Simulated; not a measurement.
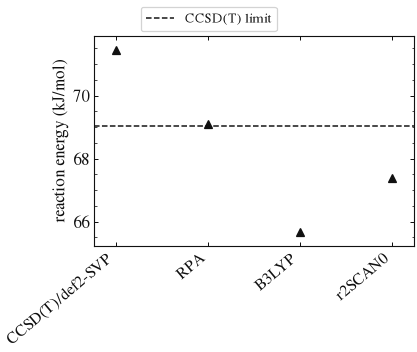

Electronic reaction energy of AlSiNH₅Br ([AlH2][NH][SiH2]Br) + CH₄ (C) → CH₅BrSi (C[SiH2]Br) + AlNH₄ ([NH2][AlH2]) (SMILES in brackets) at several levels (functionals in def2-TZVPP unless a basis is named), isolated molecules at PBE0-D4 triple-zeta geometries, minima by their frequencies, no zero-point or thermal terms. The line is frozen-core CCSD(T) at the basis limit (MP2 extrapolated from triple and quadruple zeta, plus CCSD(T) less MP2 in a smaller set). RPA holds a correlation term that converges slowly with the basis, so part of the distance to the limit is basis error. The distance of CCSD(T)/def2-SVP to the limit includes basis error.

Question: What range do the values span, the line included?

Answer: From 65.7 kJ/mol (B3LYP) to 71.4 kJ/mol (CCSD(T)/def2-SVP).

Question: Give the values.

Answer:
```csv
level,kJ/mol,less CCSD(T) limit
CCSD(T)/def2-SVP,71.4,2.4
RPA,69.1,0.1
B3LYP,65.7,−3.3
r2SCAN0,67.4,−1.7
CCSD(T) limit,69.0,0.0
```

Known limits of this run: no scalar relativity up to krypton; outer-core shells are correlated without core-valence functions, which makes the correlated values less sure; one conformer of each flexible molecule.
